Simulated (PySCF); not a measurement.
# C₃H₁₀SSi: core binding energies at several levels of theory, part 3 of 4

PySCF 2.14.0. Atoms count from 0. Earlier steps stand in the parts before.

### Step 7. Core-electron binding energies: SCAN, X2C

The job: settings as JSON, then the geometry in Å.

```
{"job": {"kind": "xps", "basis": "pcX-1"}, "charge": 0, "multiplicity": 1}
C     -2.721425    -0.125899    -0.026308
S     -1.777315    -1.177046     1.094400
C     -0.128670    -1.074298     0.339008
C      0.554650     0.281064     0.455471
Si     2.297461     0.310073    -0.273666
H     -2.382306     0.920724    -0.001410
H     -3.765399    -0.156245     0.315888
H     -2.681761    -0.502713    -1.060039
H      0.452570    -1.850891     0.862345
H     -0.204306    -1.397730    -0.713123
H     -0.034350     1.059552    -0.059509
H      0.605450     0.584741     1.514621
H      2.253831    -0.019783    -1.732919
H      2.912014     1.662699    -0.107291
H      3.164796    -0.701139     0.407697
```

Level: delta-SCF UKS SCAN, pcX-1 on the ionised atom, pcseg-1 elsewhere, spin-free X2C.

The program printed:

```text
ground state, core basis on atom 0 (C), 138 functions
  cycle   1  E = -809.42253554  |g| = 4.16e-01
  cycle   2  E = -809.38719911  |g| = 5.48e-01
  cycle   3  E = -809.47131792  |g| = 6.70e-02
  cycle   4  E = -809.47249943  |g| = 2.89e-02
  cycle   5  E = -809.47273253  |g| = 8.53e-03
  cycle   6  E = -809.47274980  |g| = 2.45e-03
  cycle   7  E = -809.47275102  |g| = 8.99e-04
  cycle   8  E = -809.47275422  |g| = 2.13e-04
  E(ground) = -809.52607001 Eh
hole in C 1s of atom 0
  cycle   1  E = -798.20362111  |g| = 1.50e+00
  cycle   2  E = -797.39287327  |g| = 1.87e+00
  cycle   3  E = -798.69700704  |g| = 3.93e-01
  cycle   4  E = -798.75405340  |g| = 1.66e-01
  cycle   5  E = -798.76882967  |g| = 6.21e-02
  cycle   6  E = -798.77077688  |g| = 1.64e-02
  cycle   7  E = -798.77094568  |g| = 4.16e-03
  cycle   8  E = -798.77096126  |g| = 2.29e-03
  cycle   9  E = -798.77096835  |g| = 9.95e-04
  cycle  10  E = -798.77096785  |g| = 4.64e-04
  E(ion) = -798.82454141 Eh   <S^2> = 0.7720   hole on atom = 1.000   binding energy = 291.203 eV
ground state, core basis on atom 1 (S), 150 functions
  cycle   1  E = -809.61810604  |g| = 2.65e-01
  cycle   2  E = -809.61773928  |g| = 5.96e-02
  cycle   3  E = -809.61704340  |g| = 7.68e-02
  cycle   4  E = -809.61866697  |g| = 4.87e-03
  cycle   5  E = -809.61866872  |g| = 1.70e-03
  cycle   6  E = -809.61867005  |g| = 3.35e-04
  E(ground) = -809.65590809 Eh
hole in S 1s of atom 1
  cycle   1  E = -717.39710233  |g| = 5.08e+00
  cycle   2  E = -716.25955902  |g| = 2.52e+00
  cycle   3  E = -704.93619539  |g| = 3.25e+00
  cycle   4  E = -718.58982112  |g| = 1.92e-01
  cycle   5  E = -718.59892133  |g| = 1.33e-01
  cycle   6  E = -718.60798276  |g| = 3.85e-02
  cycle   7  E = -718.60867604  |g| = 1.22e-02
  cycle   8  E = -718.60876190  |g| = 2.69e-03
  cycle   9  E = -718.60876506  |g| = 1.27e-03
  cycle  10  E = -718.60876729  |g| = 3.56e-04
  E(ion) = -718.63844951 Eh   <S^2> = 0.7515   hole on atom = 1.000   binding energy = 2476.711 eV
hole in S 2p of atom 1
  cycle   1  E = -802.95557166  |g| = 1.52e+00
  cycle   2  E = -802.63520458  |g| = 1.40e+00
  cycle   3  E = -803.30900792  |g| = 3.66e-01
  cycle   4  E = -803.38584872  |g| = 1.16e-01
  cycle   5  E = -803.39119446  |g| = 6.27e-02
  cycle   6  E = -803.39338325  |g| = 8.17e-03
  cycle   7  E = -803.39341477  |g| = 3.43e-03
  cycle   8  E = -803.39342167  |g| = 1.54e-03
  cycle   9  E = -803.39342198  |g| = 7.86e-04
  cycle  10  E = -803.39342285  |g| = 2.71e-04
  E(ion) = -803.43784797 Eh   <S^2> = 0.7528   hole on atom = 1.001   binding energy = 169.202 eV
  2p3/2 = 169.041 eV   2p1/2 = 170.305 eV
ground state, core basis on atom 2 (C), 138 functions
  cycle   1  E = -809.47245129  |g| = 4.43e-02
  cycle   2  E = -809.47181494  |g| = 6.45e-02
  cycle   3  E = -809.47286983  |g| = 6.93e-03
  cycle   4  E = -809.47288221  |g| = 3.54e-03
  cycle   5  E = -809.47288619  |g| = 8.67e-04
  cycle   6  E = -809.47288414  |g| = 1.24e-04
  E(ground) = -809.52619682 Eh
hole in C 1s of atom 2
  cycle   1  E = -798.19211515  |g| = 1.51e+00
  cycle   2  E = -797.12246726  |g| = 2.03e+00
  cycle   3  E = -798.68451149  |g| = 4.21e-01
  cycle   4  E = -798.75337399  |g| = 1.65e-01
  cycle   5  E = -798.76825247  |g| = 5.71e-02
  cycle   6  E = -798.76995151  |g| = 1.28e-02
  cycle   7  E = -798.77005190  |g| = 4.21e-03
  cycle   8  E = -798.77007023  |g| = 2.39e-03
  cycle   9  E = -798.77007461  |g| = 1.09e-03
  cycle  10  E = -798.77007584  |g| = 5.29e-04
  cycle  11  E = -798.77007547  |g| = 1.73e-04
  E(ion) = -798.82366723 Eh   <S^2> = 0.7747   hole on atom = 1.000   binding energy = 291.231 eV
ground state, core basis on atom 3 (C), 138 functions
  cycle   1  E = -809.47228385  |g| = 4.51e-02
  cycle   2  E = -809.47181649  |g| = 6.06e-02
  cycle   3  E = -809.47273686  |g| = 4.68e-03
  cycle   4  E = -809.47273696  |g| = 3.54e-03
  cycle   5  E = -809.47274428  |g| = 7.94e-04
  cycle   6  E = -809.47274332  |g| = 9.13e-05
  E(ground) = -809.52645093 Eh
hole in C 1s of atom 3
  cycle   1  E = -798.22671802  |g| = 1.51e+00
  cycle   2  E = -797.18331497  |g| = 2.01e+00
  cycle   3  E = -798.70773112  |g| = 4.29e-01
  cycle   4  E = -798.76196784  |g| = 2.66e-01
  cycle   5  E = -798.80139878  |g| = 6.51e-02
  cycle   6  E = -798.80324398  |g| = 1.63e-02
  cycle   7  E = -798.80339726  |g| = 5.01e-03
  cycle   8  E = -798.80341441  |g| = 2.56e-03
  cycle   9  E = -798.80341836  |g| = 1.02e-03
  cycle  10  E = -798.80341900  |g| = 3.48e-04
  E(ion) = -798.85604054 Eh   <S^2> = 0.7685   hole on atom = 1.000   binding energy = 290.357 eV
ground state, core basis on atom 4 (Si), 150 functions
  cycle   1  E = -809.56993016  |g| = 1.83e-01
  cycle   2  E = -809.56968952  |g| = 5.30e-02
  cycle   3  E = -809.56944318  |g| = 5.61e-02
  cycle   4  E = -809.57030442  |g| = 8.12e-03
  cycle   5  E = -809.57031661  |g| = 2.89e-03
  cycle   6  E = -809.57032050  |g| = 1.55e-04
  E(ground) = -809.58203300 Eh
hole in Si 1s of atom 4
  cycle   1  E = -740.64761479  |g| = 4.35e+00
  cycle   2  E = -739.27155198  |g| = 2.42e+00
  cycle   3  E = -733.14279714  |g| = 2.58e+00
  cycle   4  E = -741.60482283  |g| = 4.13e-01
  cycle   5  E = -741.64109071  |g| = 3.39e-01
  cycle   6  E = -741.70163579  |g| = 7.89e-02
  cycle   7  E = -741.70520399  |g| = 1.99e-02
  cycle   8  E = -741.70539890  |g| = 9.60e-03
  cycle   9  E = -741.70544428  |g| = 4.01e-03
  cycle  10  E = -741.70545374  |g| = 5.75e-04
  cycle  11  E = -741.70545409  |g| = 2.72e-04
  E(ion) = -741.72581878 Eh   <S^2> = 0.7523   hole on atom = 1.000   binding energy = 1846.462 eV
hole in Si 2p of atom 4
  cycle   1  E = -805.30330025  |g| = 1.23e+00
  cycle   2  E = -803.84825611  |g| = 1.51e+00
  cycle   3  E = -805.27491112  |g| = 6.96e-01
  cycle   4  E = -805.60909416  |g| = 1.33e-01
  cycle   5  E = -805.61958773  |g| = 1.03e-01
  cycle   6  E = -805.62525356  |g| = 3.21e-02
  cycle   7  E = -805.62580039  |g| = 7.46e-03
  cycle   8  E = -805.62582942  |g| = 3.52e-03
  cycle   9  E = -805.62583614  |g| = 8.99e-04
  cycle  10  E = -805.62583627  |g| = 2.28e-04
  E(ion) = -805.64974889 Eh   <S^2> = 0.7523   hole on atom = 1.002   binding energy = 107.003 eV
  2p3/2 = 106.800 eV   2p1/2 = 107.420 eV
```

Wall time 44 s (1 thread of Arm Neoverse V1, shared host); peak memory 0.58 GiB.

The holes in one table. −ε is the ground-state orbital energy:

| hole | stands for | environment | ΔSCF (eV; 2p as the shell's mean) | −ε (eV) | ⟨S²⟩ |
| --- | --- | --- | --- | --- | --- |
| C1s on C0 | C0 | methyl carbon bonded to S | 291.20 | 274.3 | 0.772 |
| S1s on S1 | S1 | sulfide sulfur | 2476.71 | 2414.5 | 0.752 |
| S2p on S1 | S1 | sulfide sulfur | 169.46 | 157.7 | 0.753 |
| C1s on C2 | C2 | sp3 CH2 bonded to S | 291.23 | 274.6 | 0.775 |
| C1s on C3 | C3 | sp3 CH2 bonded to Si | 290.36 | 273.6 | 0.769 |
| Si1s on Si4 | Si4 | silicon bonded to C, 3 H | 1846.46 | 1793.3 | 0.752 |
| Si2p on Si4 | Si4 | silicon bonded to C, 3 H | 107.01 | 96.2 | 0.752 |

With the spin-orbit splitting: S1 2p3/2 169.04, 2p1/2 170.31 eV; Si4 2p3/2 106.80, 2p1/2 107.42 eV. The table gives each 2p level as the mean over the whole 2p shell (two parts 2p3/2, one part 2p1/2), which differs a little from the single hole in the log.

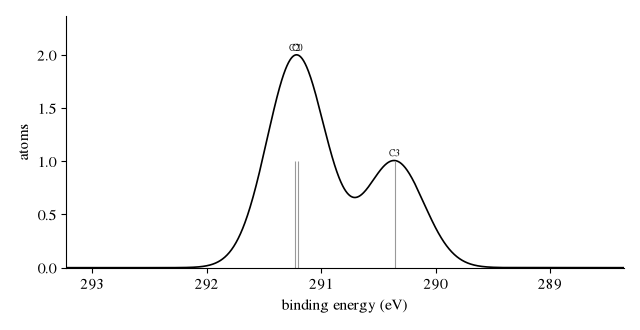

The C1s photoelectron lines, weighted by the number of atoms. Lines are broadened to a width of 0.60 eV (Gaussian).

### Step 8. Core-electron binding energies: SCAN, X2C

The job, as its differences from that of step 7:

```diff
@@ -1,2 +1,2 @@
-{"job": {"kind": "xps", "basis": "pcX-1"}, "charge": 0, "multiplicity": 1}
+{"job": {"kind": "xps", "basis": "def2-TZVP"}, "charge": 0, "multiplicity": 1}
 C     -2.721425    -0.125899    -0.026308
```

With the program's defaults for keys left out, this is: delta-SCF UKS SCAN, def2-TZVP on the ionised atom, pcseg-1 elsewhere, spin-free X2C.

The program printed:

```text
ground state, core basis on atom 0 (C), 145 functions
  cycle   1  E = -809.43970552  |g| = 4.24e-01
  cycle   2  E = -809.40151545  |g| = 5.64e-01
  cycle   3  E = -809.49049632  |g| = 6.72e-02
  cycle   4  E = -809.49170659  |g| = 2.78e-02
  cycle   5  E = -809.49191997  |g| = 8.65e-03
  cycle   6  E = -809.49193944  |g| = 2.53e-03
  cycle   7  E = -809.49194200  |g| = 9.96e-04
  cycle   8  E = -809.49194054  |g| = 2.44e-04
  E(ground) = -809.54563338 Eh
hole in C 1s of atom 0
  cycle   1  E = -798.22153392  |g| = 1.47e+00
  cycle   2  E = -797.41614263  |g| = 1.74e+00
  cycle   3  E = -798.67077540  |g| = 4.52e-01
  cycle   4  E = -798.75812994  |g| = 1.69e-01
  cycle   5  E = -798.77398069  |g| = 6.24e-02
  cycle   6  E = -798.77592229  |g| = 1.83e-02
  cycle   7  E = -798.77612620  |g| = 4.27e-03
  cycle   8  E = -798.77614121  |g| = 2.53e-03
  cycle   9  E = -798.77614789  |g| = 9.95e-04
  cycle  10  E = -798.77615080  |g| = 5.56e-04
  cycle  11  E = -798.77615112  |g| = 1.99e-04
  E(ion) = -798.82963485 Eh   <S^2> = 0.7710   hole on atom = 1.000   binding energy = 291.597 eV
ground state, core basis on atom 1 (S), 147 functions
  cycle   1  E = -809.51155435  |g| = 4.45e-02
  cycle   2  E = -809.51109215  |g| = 5.61e-02
  cycle   3  E = -809.51195655  |g| = 9.95e-03
  cycle   4  E = -809.51197709  |g| = 2.27e-03
  cycle   5  E = -809.51197903  |g| = 8.07e-04
  cycle   6  E = -809.51197879  |g| = 3.08e-04
  E(ground) = -809.55191070 Eh
hole in S 1s of atom 1
  cycle   1  E = -717.26867338  |g| = 3.45e+00
  cycle   2  E = -715.27703024  |g| = 2.33e+00
  cycle   3  E = -703.99045701  |g| = 3.18e+00
  cycle   4  E = -718.30132772  |g| = 2.70e-01
  cycle   5  E = -718.33674607  |g| = 1.41e-01
  cycle   6  E = -718.34514436  |g| = 7.81e-02
  cycle   7  E = -718.34822202  |g| = 2.12e-02
  cycle   8  E = -718.34850493  |g| = 4.85e-03
  cycle   9  E = -718.34851537  |g| = 2.47e-03
  cycle  10  E = -718.34851889  |g| = 5.13e-04
  cycle  11  E = -718.34851860  |g| = 2.10e-04
  E(ion) = -718.38237130 Eh   <S^2> = 0.7516   hole on atom = 1.000   binding energy = 2480.850 eV
hole in S 2p of atom 1
  cycle   1  E = -802.84114884  |g| = 1.47e+00
  cycle   2  E = -800.83178138  |g| = 1.82e+00
  cycle   3  E = -802.94163288  |g| = 6.58e-01
  cycle   4  E = -803.26649965  |g| = 9.52e-02
  cycle   5  E = -803.26983146  |g| = 8.49e-02
  cycle   6  E = -803.27369142  |g| = 2.35e-02
  cycle   7  E = -803.27400285  |g| = 5.66e-03
  cycle   8  E = -803.27401751  |g| = 2.81e-03
  cycle   9  E = -803.27402510  |g| = 1.01e-03
  cycle  10  E = -803.27402346  |g| = 4.58e-04
  E(ion) = -803.32119399 Eh   <S^2> = 0.7531   hole on atom = 1.001   binding energy = 169.546 eV
  2p3/2 = 169.371 eV   2p1/2 = 170.610 eV
ground state, core basis on atom 2 (C), 145 functions
  cycle   1  E = -809.49204689  |g| = 3.05e-02
  cycle   2  E = -809.49178215  |g| = 4.28e-02
  cycle   3  E = -809.49227532  |g| = 4.52e-03
  cycle   4  E = -809.49228136  |g| = 2.16e-03
  cycle   5  E = -809.49228214  |g| = 6.37e-04
  cycle   6  E = -809.49228275  |g| = 1.59e-04
  E(ground) = -809.54603174 Eh
hole in C 1s of atom 2
  cycle   1  E = -798.21012292  |g| = 1.48e+00
  cycle   2  E = -797.13752418  |g| = 1.92e+00
  cycle   3  E = -798.65782490  |g| = 4.79e-01
  cycle   4  E = -798.75798168  |g| = 1.64e-01
  cycle   5  E = -798.77306046  |g| = 5.98e-02
  cycle   6  E = -798.77491316  |g| = 1.43e-02
  cycle   7  E = -798.77504151  |g| = 4.50e-03
  cycle   8  E = -798.77506225  |g| = 2.83e-03
  cycle   9  E = -798.77507022  |g| = 1.17e-03
  cycle  10  E = -798.77507289  |g| = 6.62e-04
  cycle  11  E = -798.77507239  |g| = 2.02e-04
  E(ion) = -798.82858107 Eh   <S^2> = 0.7742   hole on atom = 1.000   binding energy = 291.637 eV
ground state, core basis on atom 3 (C), 145 functions
  cycle   1  E = -809.49186224  |g| = 2.04e-02
  cycle   2  E = -809.49178984  |g| = 2.57e-02
  cycle   3  E = -809.49195488  |g| = 3.14e-03
  cycle   4  E = -809.49195850  |g| = 1.69e-03
  cycle   5  E = -809.49195980  |g| = 4.86e-04
  E(ground) = -809.54585941 Eh
hole in C 1s of atom 3
  cycle   1  E = -798.24489851  |g| = 1.48e+00
  cycle   2  E = -797.20938775  |g| = 1.88e+00
  cycle   3  E = -798.68656965  |g| = 4.74e-01
  cycle   4  E = -798.76814312  |g| = 2.61e-01
  cycle   5  E = -798.80565233  |g| = 6.68e-02
  cycle   6  E = -798.80765510  |g| = 1.79e-02
  cycle   7  E = -798.80784219  |g| = 4.93e-03
  cycle   8  E = -798.80785894  |g| = 2.87e-03
  cycle   9  E = -798.80786501  |g| = 1.05e-03
  cycle  10  E = -798.80786577  |g| = 4.07e-04
  E(ion) = -798.86035058 Eh   <S^2> = 0.7675   hole on atom = 1.000   binding energy = 290.768 eV
ground state, core basis on atom 4 (Si), 147 functions
  cycle   1  E = -809.51619462  |g| = 4.02e-02
  cycle   2  E = -809.51619728  |g| = 2.79e-02
  cycle   3  E = -809.51630835  |g| = 8.30e-03
  cycle   4  E = -809.51632520  |g| = 9.48e-04
  cycle   5  E = -809.51632665  |g| = 4.59e-04
  E(ground) = -809.52895212 Eh
hole in Si 1s of atom 4
  cycle   1  E = -740.57431284  |g| = 2.95e+00
  cycle   2  E = -738.63246931  |g| = 2.27e+00
  cycle   3  E = -733.08685334  |g| = 2.48e+00
  cycle   4  E = -741.42589980  |g| = 3.66e-01
  cycle   5  E = -741.44767927  |g| = 3.38e-01
  cycle   6  E = -741.50909628  |g| = 6.93e-02
  cycle   7  E = -741.51195344  |g| = 1.80e-02
  cycle   8  E = -741.51211087  |g| = 9.26e-03
  cycle   9  E = -741.51215864  |g| = 3.17e-03
  cycle  10  E = -741.51216419  |g| = 5.58e-04
  cycle  11  E = -741.51216371  |g| = 3.41e-04
  E(ion) = -741.53305175 Eh   <S^2> = 0.7522   hole on atom = 1.000   binding energy = 1850.263 eV
hole in Si 2p of atom 4
  cycle   1  E = -805.24843590  |g| = 1.18e+00
  cycle   2  E = -803.58873700  |g| = 1.55e+00
  cycle   3  E = -805.20739960  |g| = 6.99e-01
  cycle   4  E = -805.54953229  |g| = 1.34e-01
  cycle   5  E = -805.56050903  |g| = 1.03e-01
  cycle   6  E = -805.56611712  |g| = 3.39e-02
  cycle   7  E = -805.56672810  |g| = 7.53e-03
  cycle   8  E = -805.56675709  |g| = 3.56e-03
  cycle   9  E = -805.56676271  |g| = 9.13e-04
  cycle  10  E = -805.56676319  |g| = 1.98e-04
  E(ion) = -805.59214247 Eh   <S^2> = 0.7522   hole on atom = 1.003   binding energy = 107.126 eV
  2p3/2 = 106.930 eV   2p1/2 = 107.541 eV
```

Wall time 47 s (1 thread of Arm Neoverse V1, shared host); peak memory 0.58 GiB.

Binding energies by hole, beside the orbital energy of the ground state; the difference holds orbital relaxation and, for a density functional, its self-interaction error:

| hole | stands for | environment | ΔSCF (eV; 2p as the shell's mean) | −ε (eV) | ⟨S²⟩ |
| --- | --- | --- | --- | --- | --- |
| C1s on C0 | C0 | methyl carbon bonded to S | 291.60 | 274.3 | 0.771 |
| S1s on S1 | S1 | sulfide sulfur | 2480.85 | 2415.8 | 0.752 |
| S2p on S1 | S1 | sulfide sulfur | 169.78 | 157.9 | 0.753 |
| C1s on C2 | C2 | sp3 CH2 bonded to S | 291.64 | 274.6 | 0.774 |
| C1s on C3 | C3 | sp3 CH2 bonded to Si | 290.77 | 273.7 | 0.768 |
| Si1s on Si4 | Si4 | silicon bonded to C, 3 H | 1850.26 | 1794.2 | 0.752 |
| Si2p on Si4 | Si4 | silicon bonded to C, 3 H | 107.13 | 96.2 | 0.752 |

With the spin-orbit splitting: S1 2p3/2 169.37, 2p1/2 170.61 eV; Si4 2p3/2 106.93, 2p1/2 107.54 eV. The table gives each 2p level as the mean over the whole 2p shell (two parts 2p3/2, one part 2p1/2), which differs a little from the single hole in the log.

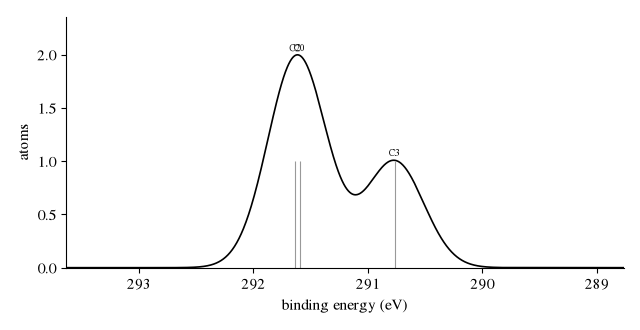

The C1s photoelectron lines, weighted by the number of atoms. Lines are broadened to a width of 0.60 eV (Gaussian).

(Continued in part 4 of 4.)
